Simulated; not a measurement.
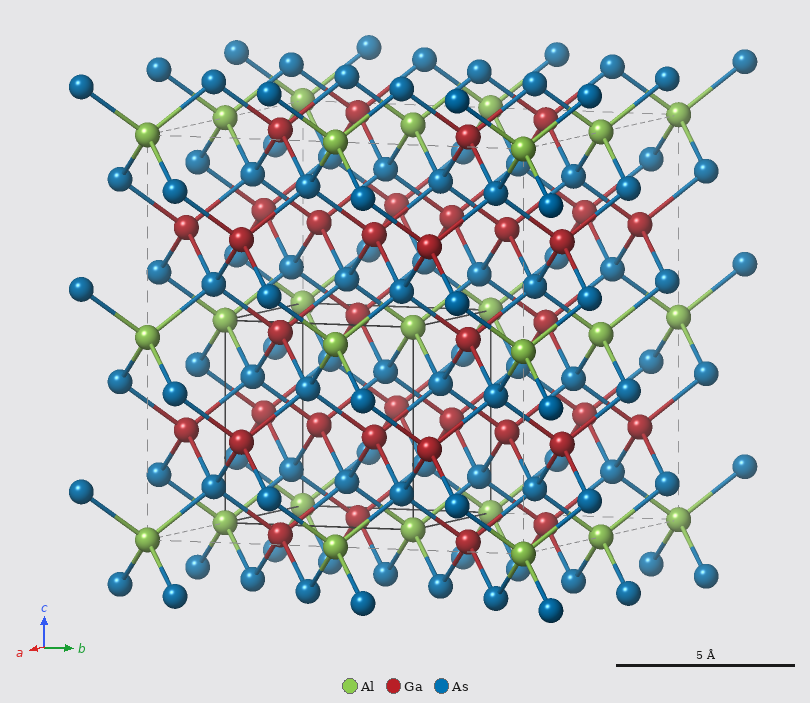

View from a general direction, drawn as a ball-and-stick model. A block of 2×2×2 cells is shown, with one conventional unit cell in solid outline. A few atoms beyond the faces are included.

AlGa$_{3}$As$_{4}$, space group P-43m (No. 215), a = 5.74 Å, b = 5.74 Å, c = 5.74 Å, α = 90.00°, β = 90.00°, γ = 90.00°.

Theory: DFT r2SCAN, scalar-relativistic, plane waves, PAW. Numerical settings: an energy cutoff of 500 eV, a 6×6×6 mesh of k-points, Gaussian smearing of 0.02 eV, no spin polarisation.

### Is the electronic structure metallic or gapped?

A semiconductor at this level, with a gap of 1.03 eV, direct.

The structure comes from a structure type filled with these elements by a generator (whether the compound takes this form wasn't checked). Earlier steps of the study may have refined or changed the cell and positions. It was run through an electronic-structure code as a DFT input.

Run time: the run behind this (8 atoms in its input, 3 SCF iterations) took 12 s on 4 threads of Intel Xeon 6975P-C (Granite Rapids), with a peak memory of 1.1 GiB. The host was shared with other jobs. The program was a development build.
